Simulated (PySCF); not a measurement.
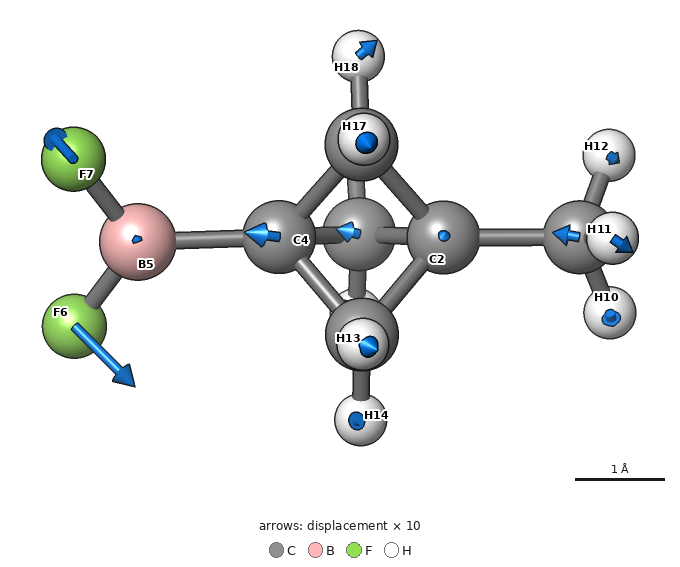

A relaxation of C$_{6}$H$_{9}$BF$_{2}$. The starting structure is drawn; blue arrows show the displacements, 10 times their true length. The two geometries are superimposed by the best rigid fit.

A ball-and-stick model, seen at a tilt.

The start comes from GFN2-xTB. Its atoms were then displaced at random by about 0.01 Å.

All numbers below come from PBE0-D3(BJ)/def2-SVP geometry optimisation, gas phase (PySCF 2.14.0, density-fitted response routines). 

Question: Atoms of which element are displaced furthest, and by how much?

Answer: Fluorine: up to 0.10 Å, against 0.04 Å for carbon.

Question: Describe the change and its energy.

Answer: The atom that moves furthest after the best rigid fit is an F atom (0.10 Å). Largest moves by element: F 0.10 Å, C 0.04 Å, H 0.04 Å, B 0.01 Å. Among the contacts that change: B–C 1.592 → 1.554 Å, C–H 1.064 → 1.101 Å, C–C 1.533 → 1.499 Å, C–C 1.538 → 1.557 Å. Bond angles that change, for instance: C–B–F 124.2° → 120.6°, H–C–H 111.0° → 108.0°, C–C–H 108.3° → 110.9°. After 9 geometry steps the energy has fallen by 4.01 kcal/mol.

Timing: the PBE0-D3(BJ)/def2-SVP geometry optimisation behind this (18 atoms in its input) needed 5.8 min of wall time on one thread of Intel Xeon at 2.5 GHz, with a peak memory of 0.79 GiB. The host was shared with other jobs.
